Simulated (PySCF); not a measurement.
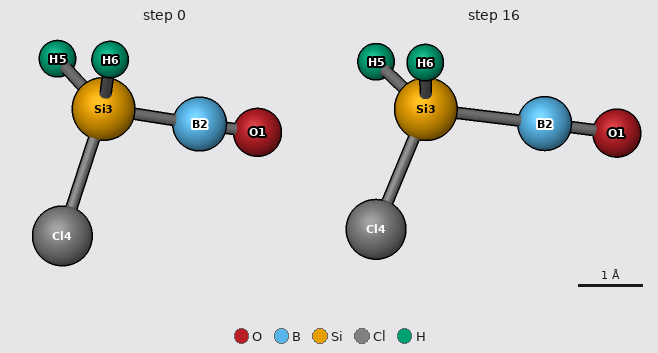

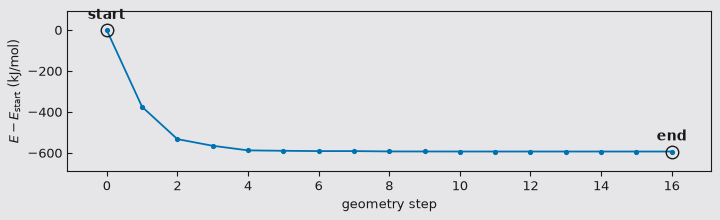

First and last geometry of a relaxation of BSiH2OCl, with the history of the run. Style: ball-and-stick. Shown at a tilt.

The calculation used PySCF, RKS PBE-D4/def2-SVP, density fitting. 

Question: What do the curves and the structures tell?

Answer: It converged. The atom that moves furthest after the best rigid fit is O1 (0.51 Å). By element the largest moves are O 0.51 Å, Cl 0.28 Å, B 0.27 Å, H 0.23 Å, Si 0.11 Å. Some distances before and after: B2–Si3 1.622 → 1.997 Å, O1–B2 0.976 → 1.216 Å, Si3–H5 1.570 → 1.499 Å, Si3–Cl4 2.125 → 2.077 Å. Among the angles between lasting bonds that change: B2–Si3–Cl4 100.3° → 106.9°, Cl4–Si3–H5 114.0° → 110.1°, H5–Si3–H6 113.9° → 110.4°. The energy falls by 593.1 kJ/mol in 16 geometry steps. The run took 78 s on 2 threads of Oxide Virtual Turin-like (shared host).
